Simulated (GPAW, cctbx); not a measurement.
# Convergence of structure factors with the cutoff: SrVO₃

SrVO₃ in the cubic space group Pm3̄m, with a = 3.878 Å. Three structure factors of the conventional cell, by PBE in GPAW, with cutoffs from 300 eV to 750 eV on a 5 × 5 × 5 mesh. The cell and the atoms were relaxed with PBE first.

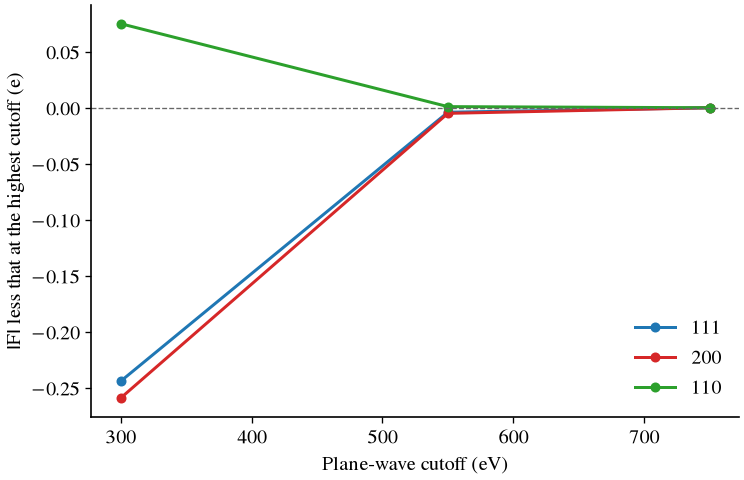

At 300 eV the worst of the three is off by 0.259 e from the last run. From 550 eV on, all three stay within 0.01 e of it. Bonding changes these structure factors by 0.89, 0.36 and 0.36 e.

Values given without a source come from calculations.

What the underlying runs cost (SrVO3), on shared hosts:

| program | run | level | atoms | k-mesh | cutoff | hardware | runs | wall time |
| --- | --- | --- | --- | --- | --- | --- | --- | --- |
| GPAW | SCF and density | PBE, spin-polarised | 5 | 5×5×5 | 550 eV | 4 MPI ranks of Arm Neoverse V1 | 1 | 12 s |
| cctbx | structure factors | – | – | – | – | 1 thread of Arm Neoverse V1 | 3 | 0.22 to 0.25 s each |
| GPAW | SCF and density | PBE, spin-polarised | 5 | 5×5×5 | 300 eV | 4 MPI ranks of Arm Neoverse V1 | 1 | 7.2 s |
| GPAW | SCF and density | PBE, spin-polarised | 5 | 5×5×5 | 750 eV | 4 MPI ranks of Arm Neoverse V1 | 1 | 15 s |

Each time is that of one step. Some steps read the files of earlier runs, which need not all be listed here.
